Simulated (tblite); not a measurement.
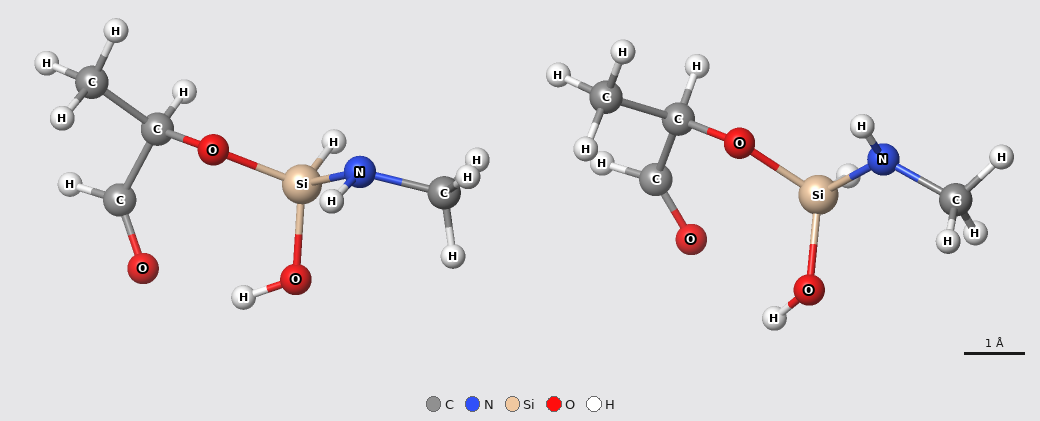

Two geometries of C4H11NO3Si, drawn at one scale. One is the start of a relaxation, the other its converged end. The picture is a ball-and-stick view, seen at a tilt.

All numbers below come from tblite, GFN2-xTB geometry optimisation, gas phase. 

**Which geometry has the lower energy?**

The right one is the relaxed one. After 170 geometry steps the energy has fallen by 33.9 kJ/mol. An H atom moves most after the best rigid fit: 1.31 Å. By element the largest moves are H 1.31 Å, O 0.88 Å, C 0.51 Å, N 0.35 Å, Si 0.20 Å. Near-neighbour distances that change, for instance: C–O 1.418 → 1.378 Å, C–C 1.539 → 1.506 Å, H–O 0.986 → 0.956 Å, C–N 1.466 → 1.439 Å. Among the angles between lasting bonds that change: Si–N–H 105.3° → 118.6°, Si–O–C 120.3° → 129.0°, O–Si–O 109.1° → 114.9°. Groups turn about O–Si by about 35°, C–O by about 35°. The run took 2.4 s on 1 thread of Arm Neoverse N1 (shared host).
